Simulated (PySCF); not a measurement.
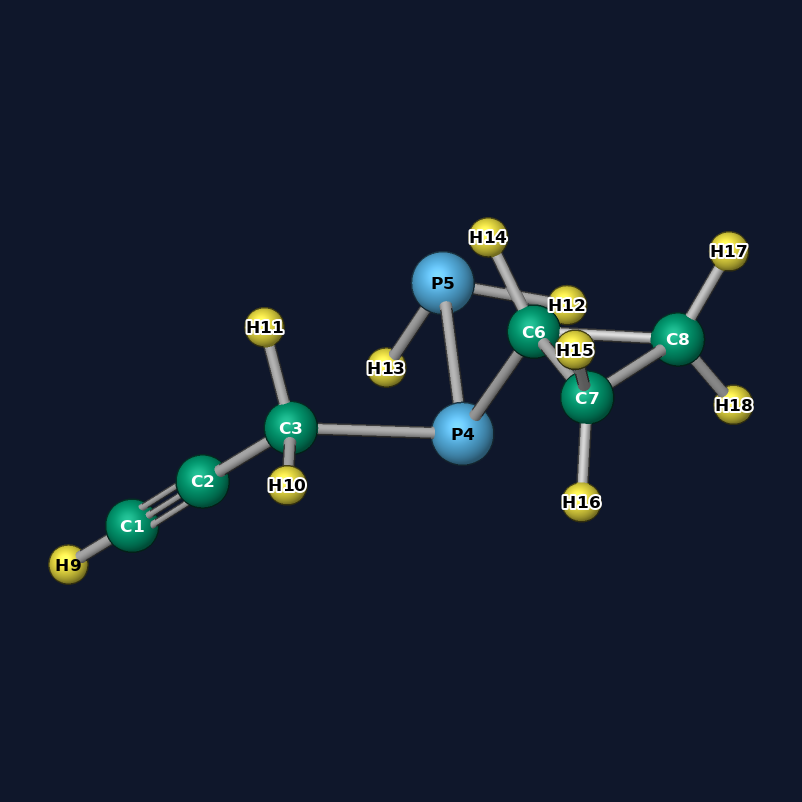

The questions are on Hirshfeld charges. Computed geometry: GFN2-xTB optimisation. No frequency run is at hand to confirm it as a minimum. Level of theory: PBE0/pcSseg-1, gas phase (PySCF 2.14.0).

List the Hirshfeld charges.

```json
{"atom": "C1", "value (e)": "−0.12"}
{"atom": "C2", "value (e)": "−0.05"}
{"atom": "C3", "value (e)": "−0.10"}
{"atom": "P4", "value (e)": "0.12"}
{"atom": "P5", "value (e)": "0.02"}
{"atom": "C6", "value (e)": "−0.09"}
{"atom": "C7", "value (e)": "−0.09"}
{"atom": "C8", "value (e)": "−0.09"}
{"atom": "H9", "value (e)": "0.09"}
{"atom": "H10", "value (e)": "0.06"}
{"atom": "H11", "value (e)": "0.05"}
{"atom": "H12", "value (e)": "−0.01"}
{"atom": "H13", "value (e)": "−0.01"}
{"atom": "H14", "value (e)": "0.04"}
{"atom": "H15", "value (e)": "0.05"}
{"atom": "H16", "value (e)": "0.04"}
{"atom": "H17", "value (e)": "0.05"}
{"atom": "H18", "value (e)": "0.04"}
```

The geometry is semi-empirical. Around P such bond lengths and angles can be off by a tenth of an ångström or more and by several degrees, and values that hang on the shape move with them.

The PBE0/pcSseg-1 NMR shielding run behind this (18 atoms in its input) took 1.7 min of wall time on one thread (processor not recorded).
